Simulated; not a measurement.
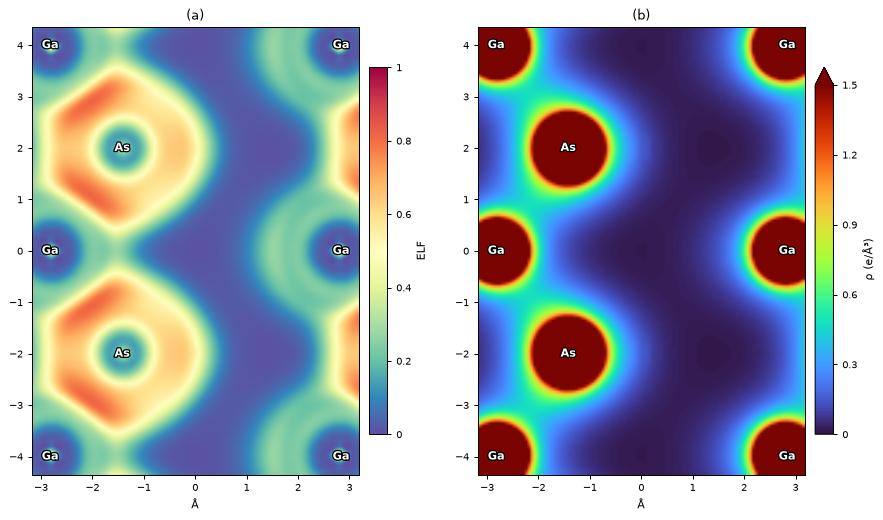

The picture shows: GaAs. (a) ELF; (b) valence electron density on the (101) plane of the conventional cell.

Space group F-43m; a generated structure, not necessarily the stable one.

Level of theory: DFT HSE06, scalar-relativistic, plane waves, PAW.

In a PAW calculation such maps are meaningful between the atoms, not at the nuclei.

```
CELL_PARAMETERS angstrom
5.65828 0.00000 0.00000
0.00000 0.00000 -5.65828
0.00000 5.65828 0.00000
ATOMIC_POSITIONS crystal
Ga 0.50000 0.50000 0.00000
Ga 0.00000 0.50000 0.50000
Ga 0.00000 0.00000 0.00000
Ga 0.50000 0.00000 0.50000
As 0.25000 0.75000 0.25000
As 0.75000 0.75000 0.75000
As 0.75000 0.25000 0.25000
As 0.25000 0.25000 0.75000
```

Question: Read the bonding off the picture.

Answer: The plane passes through Ga and As nuclei. Ga–As (2.45 Å): ρ at the midpoint is about 0.51 e/Å³; the ELF peaks at about 0.80 between the atoms: a shared electron pair. Between the atoms the lowest density in this plane is 0.01 e/Å³. The features right at Ga lie inside the PAW spheres, where the map follows smoothed inner orbitals and isn't to be read closely.

Question: Does the calculation give a band gap?

Answer: It is gapped, with a Kohn–Sham gap of 1.4 eV on the k-point mesh (the band edges may lie off the mesh, which would make the gap smaller).

Cost: a run of the calculation behind this (2 atoms in its input) took 44 s of wall time on 2 threads of Arm Neoverse V2, with a peak memory of 1.5 GiB. Launch command: `dft run input.yaml --threads 2 --pin off --max-ram 5120MiB --backend cpu --events-out ev --progress --plain --runs-dir out`. The host was shared with other jobs. The program was a development build.
